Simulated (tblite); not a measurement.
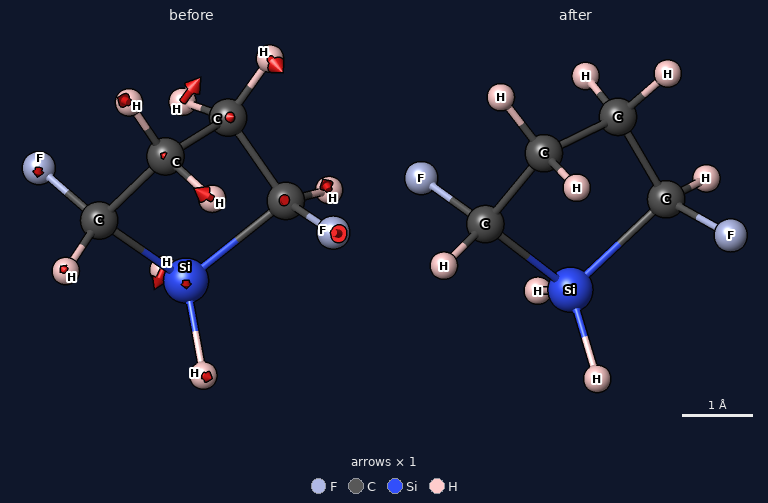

The structure of C₄H₈F₂Si before (left) and after (right) a relaxation, at one scale. The red arrows give the displacements, at their true length.

A ball-and-stick model, seen at a tilt.

Method: GFN2-xTB geometry optimisation, gas phase in tblite 0.8.0. 

Summarise the run.

Answer. An H atom moves most after the best rigid fit: 0.50 Å. Largest moves by element: H 0.50 Å, F 0.42 Å, C 0.17 Å, Si 0.14 Å. Among the contacts that change: C–Si 1.875 → 1.928 Å, C–H 1.118 → 1.091 Å, C–F 1.369 → 1.395 Å, C–C 1.541 → 1.526 Å. Among the angles between lasting bonds that change: F–C–H 114.1° → 104.9°, C–C–Si 96.6° → 105.4°, Si–C–H 109.3° → 116.8°. Among other motions, torsion angles change about C–C by about 25°. The energy falls by 60.6 kJ/mol in 62 geometry steps. The run took 0.36 s on 1 thread of Arm Neoverse V1 (shared host).
